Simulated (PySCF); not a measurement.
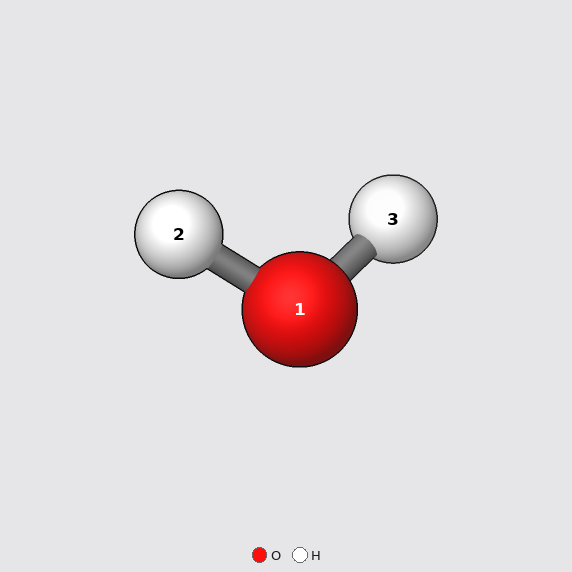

The computed structure is the end point of a PBE0-D4/def2-TZVP optimisation. No frequency run is at hand to confirm it as a minimum.

What are the angles H2–O1–H3?

```csv
angle,degrees
H2–O1–H3,105.1
```

The PBE0-D4/def2-TZVP relaxation behind this (3 atoms in its input) needed 1.4 s on 4 threads of Intel Xeon 6975P-C. The host was shared, so the time is rough.
